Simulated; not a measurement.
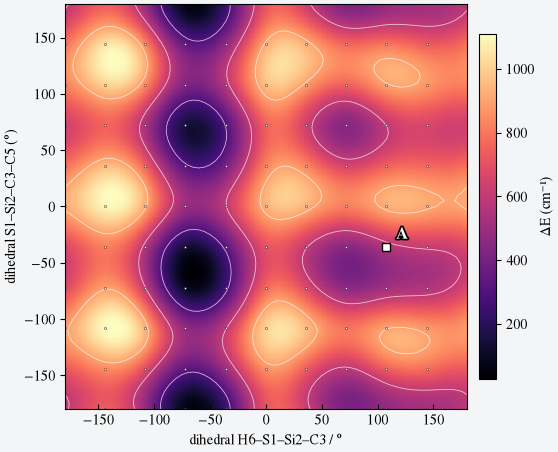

C₃H₆SSi, SMILES S[SiH2]C1=CC1. The first coordinate is: dihedral H6–S1–Si2–C3; the second: dihedral S1–Si2–C3–C5. Nothing is relaxed (all other coordinates rigid). Grid: 10 × 10 points. Points are written as (first, second). Energies: cm⁻¹, counted from the relaxed molecule at the same level. The calculation used RKS PBE0-D4/def2-SVP.

Drawn: a smooth colour map with a few white contour lines, dots at the grid points, the point A. Between grid points the surface is interpolated.

Is A at rest? If not, where is it pushed?

Answer. A, at (108°, −36°), is not a stationary point. The computed force is 3.8 cm⁻¹ for each degree towards smaller values of dihedral H6–S1–Si2–C3 and 11 cm⁻¹ for each degree towards smaller values of dihedral S1–Si2–C3–C5.

The run behind this (11 atoms in its input) took 8.4 min of wall time on one thread of Arm Neoverse V2. The host was shared with other jobs. The program was a development build.
